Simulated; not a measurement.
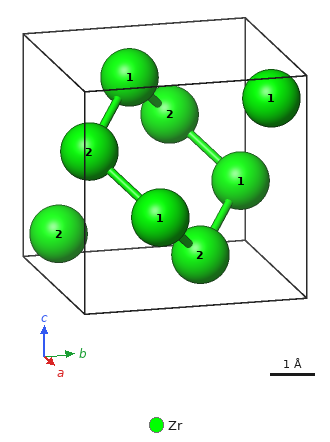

Fig. 1: The structure (ball-and-stick view of the cell 4 times as large as that of the calculation, set on its symmetry axes, seen slightly off an axis; atoms are numbered from 1 in the order of the input). An atom can appear more than once, as a periodic image.

**Single-point calculation, with input and output: Zr**

Zr (Fd-3m, 2 atoms in the cell), computed with DFT, LDA, plane waves, PAW, no spin polarisation.

Figures and captions count atoms from 1; the log counts them from 0 in places.

## Output
```
Engine: dft, aarch64-unknown-linux-gnu
Pseudopotentials: kind: paw
Pseudopotential: Zr, paw, valence charge 12, recommended cutoff 420 eV (normal), Zr.paw
Functional definition: SPW92
  exchange = slater_x
  correlation = pw_c
Crystal: 2 atoms, lattice volume = 37.649 Å³
Basis set: ecut = 499.3289376138798 eV, 941 PW (Γ)
Bands: 16, of which v1, the nominal top of the filled ones, is band 12 counted from 1 (11 counted from 0)
Symmetry: 48 space group operations
Space group: Fd-3m (ITA 227), of the structure as read, at distance tolerance 3.4e-5 Å
k-points: 72 of 1728
Non-local potential: Zr, projectors of the file, l = 0: 3, l = 1: 2, l = 2: 2, l = 3: 2
PAW form: soft (Blöchl's): semilocal exchange-correlation on the pseudo side does not see the compensation charge
PAW frozen core: Zr, regenerated for the run's functional, and the local potential with it (the file was generated under x = pbe(κ = 0.804, μ = 0.2195149727645171), c = pbe(β = 0.06672455060314922))
PAW one-centre angular grid: Zr, 590 points (default); XC on 64 Gauss nodes
Initial density: superposition of atomic densities (neutral atoms: chi_scale 0, normalization atom), corrected by the library's trained network
Initial wavefunctions: pseudopotential atomic-orbital guess
Functional: x = slater, c = lda
SCF iter   1: F=—  HF=-8148.833862 eV  |F-HF|=—  |Δ(HF+E_count)|=         —  Δρ=3.92e-3  dr2=2.39e-3  ethr=1.77e-3  ⟨swp⟩=5.1  Hψ=5467  notcnv=0
preconditioner: auto → Kerker (q_TF=auto, 2.531 Å⁻¹)  [metal: Δε(μ)=0.007 eV  Ē_g=4.164 eV  σ=0.080 eV  W_gap=0.02  n_scr=14 (ndim 8)  ℏωp=17.1 eV  f_vac=0.000  D(μ)=3.06/eV (n_scr^D=26)]
SCF iter   2: F=—  HF=-8148.836042 eV  |F-HF|=—  |Δ(HF+E_count)|=   2.18e-3  Δρ=2.43e-3  dr2=9.89e-4  ethr=9.95e-6  ⟨swp⟩=2.3  Hψ=2092  notcnv=0
SCF iter   3: F=—  HF=-8148.836740 eV  |F-HF|=—  |Δ(HF+E_count)|=   6.98e-4  Δρ=2.57e-4  dr2=1.48e-5  ethr=4.12e-6  ⟨swp⟩=2.0  Hψ=1267  notcnv=0
SCF iter   4: F=—  HF=-8148.836746 eV  |F-HF|=—  |Δ(HF+E_count)|=   5.72e-6  Δρ=7.49e-5  dr2=1.71e-6  ethr=6.17e-8  ⟨swp⟩=2.1  Hψ=1870  notcnv=0
iter 5 did not close the SCF: its close was put off for the readings that it lacked (scf_convergence_deferred on its scf_iter line)
SCF iter   5: F=-8148.836746 eV  HF=-8148.836746 eV  |F-HF|=8.72e-9  |Δ(HF+E_count)|=   4.14e-7  Δρ=6.55e-6  dr2=9.92e-9  ethr=7.14e-9  ⟨swp⟩=2.0  Hψ=1446  notcnv=0
SCF iter   6: F=-8148.836746 eV  HF=-8148.836746 eV  |F-HF|=1.36e-10  |Δ(HF+E_count)|=   1.05e-8  Δρ=1.94e-6  dr2=9.73e-10  ethr=4.14e-11  ⟨swp⟩=5.3  Hψ=6558  notcnv=0
SCF 1 converged in 6 iterations: F = -8148.836746 eV  dr2 = 9.73e-10
  greatest PAW one-centre occupation: 0.998 electrons in one spin orbital (limit 2), on the Zr atom at site 1 (counted from 0), in its partial waves of l = 0
SCF converged after 6 iterations
Free energy (F): -8148.836746 eV
Harris-Foulkes:  -8148.836746 eV  (|F-HF|=1.36e-10)
Internal energy: -8148.772544 eV  (E = F + TS)
E sigma→0 (E₀):  -8148.804645 eV
Entropy (-TS):   -0.064202 eV (-32.101 meV/atom)
Fermi energy:    17.131828 eV
--- Per-component energies (eV) ---
  E_band       = -122.103301
  E_kinetic    = 697.068444
  E_local      = -1354.686467  (includes V_loc(G=0)·N_el)
  E_nonlocal   = 178.959792
  E_hartree    = 460.053843
  E_xc         = -328.143898
  E_vxc        = -390.909201  (∫ρ·V_xc dr)
  E_paw        = -5703.301121  (= ΣΔE_a)
  E_vpaw       = -172.643672  (= ΣTr[D̂ρ^β])
  E_aug_tail   = 0.000021  (compensation charges beyond the density's cutoff)
  E_ewald      = -2099.463960
  E_core_change = 0.740802  (= ΣΔE_core)
  E_smearing   = -0.064202  (= −TS)
  E_closure    = 0.000000  (closes the sum)
  Σ components = -8148.836746   (vs F -8148.836746, Δ=0.00e0)
--- Forces (eV/Å), atoms counted from 1 ---
  atom   1  Zr     0.00000000     0.00000000    -0.00000000
  atom   2  Zr    -0.00000000    -0.00000000     0.00000000
  max |Σ_I F_I| component: 1.85e-17 eV/Å
--- Stress (GPa, compression-positive) ---
       36.980932       0.000000      -0.000000
       -0.000000      36.980932       0.000000
       -0.000000       0.000000      36.980932
  P = ⅓ Tr σ = 36.9809 GPa (369.809 kbar)
--- Band table (eV; the first three rows and the last of 72) ---
  k-point 0: bands = ["-32.5463", "-29.9482", "-11.1187", "-11.1187", "-11.1187", "-8.3059", "-8.3059", "-8.3059", "12.1455", "14.6361", "14.6361", "17.1104", "17.1104", "17.1104", "20.7160", "20.7160"]
  k-point 1: bands = ["-32.5174", "-29.9869", "-11.1490", "-11.1490", "-11.1207", "-8.2859", "-8.2663", "-8.2663", "12.3147", "14.5494", "14.5494", "17.0705", "17.3050", "17.3050", "20.3034", "20.6242"]
  k-point 2: bands = ["-32.4337", "-30.0972", "-11.2279", "-11.2279", "-11.1292", "-8.2261", "-8.1621", "-8.1621", "12.7763", "14.4066", "14.4066", "17.0163", "17.6579", "17.6579", "19.3033", "20.4799"]
  k-point 71: bands = ["-31.3420", "-31.3420", "-11.9395", "-11.9395", "-9.5445", "-9.5445", "-7.2587", "-7.2587", "13.0066", "13.0066", "16.7136", "16.7136", "18.9546", "18.9546", "19.5366", "19.5366"]
--- Löwdin populations: 2 sites ---
  site symbol       q [e]
     0     Zr     11.9707
     1     Zr     11.9707
  spilling = 0.002441 (of n_electrons = 24.000000)
```

## File populations.tsv
```
# site	symbol	l	j	q
# orbitals = lowdin
# n_electrons = 24.000000
# spilling = 0.002441
0	Zr	0_4S	-	1.809637
0	Zr	0_5S	-	0.556548
0	Zr	1_4P	-	5.796234
0	Zr	2_4D	-	3.808294
1	Zr	0_4S	-	1.809637
1	Zr	0_5S	-	0.556548
1	Zr	1_4P	-	5.796234
1	Zr	2_4D	-	3.808294
```

## File rho_z.tsv
```
# z_ang	rho[e/angstrom^3]
# format = dft-planar-average/11
# lattice	0.000000000	2.660152695	2.660152695
# lattice	2.660152695	0.000000000	2.660152695
# lattice	2.660152695	2.660152695	0.000000000
# sites	2
# site	40	-0.665038174	-0.665038174	-0.665038174
# site	40	0.665038174	0.665038174	0.665038174
0.000000	1.151752e0
0.125401	1.129566e0
0.250802	1.070905e0
0.376202	9.943128e-1
0.501603	9.171402e-1
0.627004	8.457664e-1
0.752405	7.746896e-1
0.877806	6.941074e-1
1.003206	5.997539e-1
1.128607	4.972584e-1
1.254008	3.985462e-1
1.379409	3.150320e-1
1.504810	2.529641e-1
1.630210	2.127413e-1
1.755611	1.911696e-1
1.881012	1.845216e-1
2.006413	1.911696e-1
2.131814	2.127413e-1
2.257214	2.529641e-1
2.382615	3.150320e-1
2.508016	3.985462e-1
2.633417	4.972584e-1
2.758818	5.997539e-1
2.884218	6.941074e-1
3.009619	7.746896e-1
3.135020	8.457664e-1
3.260421	9.171402e-1
3.385822	9.943128e-1
3.511222	1.070905e0
3.636623	1.129566e0
```

## File v_z.tsv
```
# z_ang	v_es[eV]	v_tot[eV]
# format = dft-planar-average/11
# xc	lda
# density_cutoff_ev	1997.3157504555193
# datasets	Zr=:simpson_from_first_knot:soft:shift=-1684182
# lattice	0.000000000	2.660152695	2.660152695
# lattice	2.660152695	0.000000000	2.660152695
# lattice	2.660152695	2.660152695	0.000000000
# sites	2
# site	40	-0.665038174	-0.665038174	-0.665038174
# site	40	0.665038174	0.665038174	0.665038174
0.000000	-3.112573e0	-1.787050e1
0.125401	-2.866729e0	-1.754751e1
0.250802	-2.159778e0	-1.662084e1
0.376202	-1.072680e0	-1.520203e1
0.501603	2.933244e-1	-1.342871e1
0.627004	1.857176e0	-1.140930e1
0.752405	3.609676e0	-9.165603e0
0.877806	5.557038e0	-6.695944e0
1.003206	7.651329e0	-4.055860e0
1.128607	9.794517e0	-1.360155e0
1.254008	1.184469e1	1.224456e0
1.379409	1.364040e1	3.508423e0
1.504810	1.504062e1	5.323025e0
1.630210	1.599302e1	6.590927e0
1.755611	1.653925e1	7.334236e0
1.881012	1.671803e1	7.579950e0
2.006413	1.653925e1	7.334236e0
2.131814	1.599302e1	6.590927e0
2.257214	1.504062e1	5.323025e0
2.382615	1.364040e1	3.508423e0
2.508016	1.184469e1	1.224456e0
2.633417	9.794517e0	-1.360155e0
2.758818	7.651329e0	-4.055860e0
2.884218	5.557038e0	-6.695944e0
3.009619	3.609676e0	-9.165603e0
3.135020	1.857176e0	-1.140930e1
3.260421	2.933244e-1	-1.342871e1
3.385822	-1.072680e0	-1.520203e1
3.511222	-2.159778e0	-1.662084e1
3.636623	-2.866729e0	-1.754751e1
```

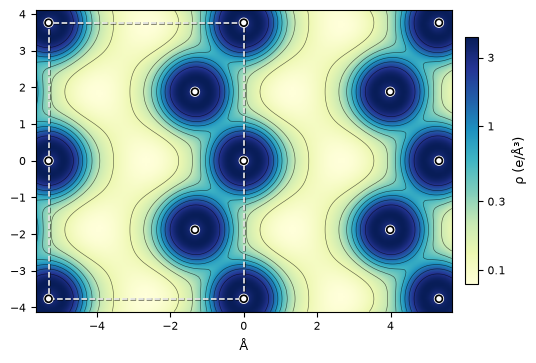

Fig. 2: Valence charge density (pseudo) on the (110) plane of the conventional cell. Circles mark the nuclei in the plane (Zr). Atoms in the plane: Zr. Zr–Zr (2.30 Å): ρ at the midpoint is about 0.67 e/Å³. Away from the nuclei the density in this plane falls to 0.08 e/Å³ at its lowest. Core electrons are frozen (PAW), so the fields are smoothed inside the atomic spheres.

This output came from the following input.

## Input file
```yaml
crystal:
  lattice:
    - [0.0, 2.6601526948, 2.6601526948]
    - [2.6601526948, 0.0, 2.6601526948]
    - [2.6601526948, 2.6601526948, 0.0]
  atoms:
    - { symbol: Zr, position: [-0.125, -0.125, -0.125] }
    - { symbol: Zr, position: [0.125, 0.125, 0.125] }
kpoints:
  mp_grid: { grid: [12, 12, 12] }
scf:
  occupations: { method: fermi_dirac, width: 0.08 }
hamiltonian:
  xc: lda
  pseudopotentials: { kind: paw }
output:
  forces: true
  stress: true
  eigenvalues: true
  populations: true
  write_density: true
  write_potential: true
  elf: true
  volumetric_format: npy
basis:
  ecutwfc: "36.7 Ry"
```

Launched with:
```bash
dft run input.yaml --threads 1 --pin off --max-ram 2048MiB --backend cpu --events-out ev --progress --plain --runs-dir out
```

## Key numbers

```json
{"quantity": "outcome", "value": "converged"}
{"quantity": "space group (tolerance 0.01 Å)", "value": "Fd-3m (227)"}
{"quantity": "electrons treated", "value": "24"}
{"quantity": "free energy", "value": "−8148.8367 eV"}
{"quantity": "Fermi energy", "value": "17.132 eV"}
{"quantity": "pressure", "value": "36.98 GPa"}
{"quantity": "largest force (length of the vector)", "value": "under 0.001 eV/Å"}
{"quantity": "hardware", "value": "1 thread of Arm Neoverse V2, 112 GiB of memory available, shared host"}
{"quantity": "wall time", "value": "3.6 s"}
{"quantity": "peak memory", "value": "0.28 GiB"}
```

## Notes

Settings chosen away from the usual ones: basis.ecutwfc = "36.7 Ry", hamiltonian.xc = "lda". The cell is under a pressure of 37 GPa at this level, so it is not at its equilibrium volume.
